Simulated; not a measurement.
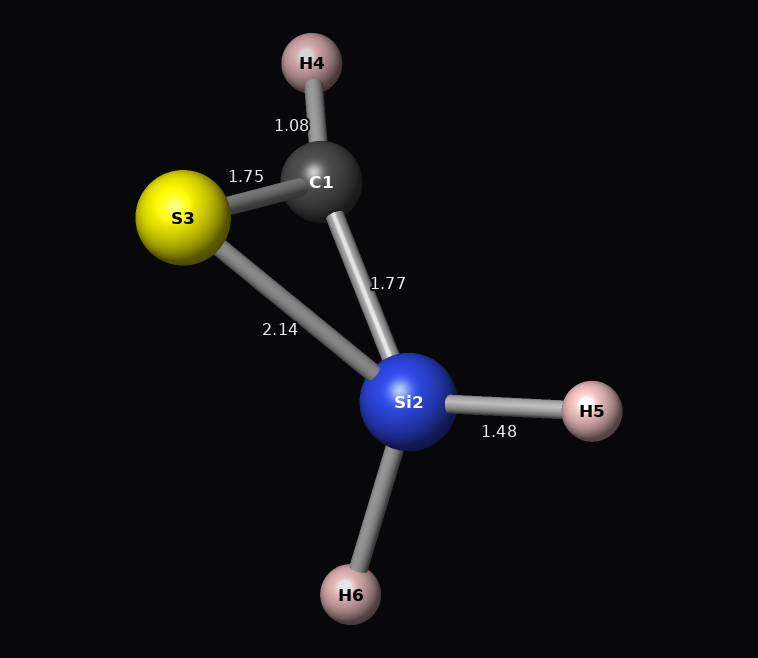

The numbers beside the sticks are distances in Å. Sticks don't show bond order. The species is neutral and a spin doublet. The computed structure is the end point of a PBE0-D4/def2-TZVP optimisation. No frequency run is at hand to confirm it as a minimum.

### Which of the marked bonds are single, double, triple or aromatic?

C1–Si2 single; C1–S3 single; C1–H4 single; Si2–S3 single; Si2–H5 single. This is one Lewis structure.

### Give the structure as SMILES.

[CH]1[SiH2]S1

Timing: the PBE0-D4/def2-TZVP relaxation behind this (6 atoms in its input) took 40 s (wall time) on 2 threads of Arm Neoverse V2. The host was shared, and the program was a development build.
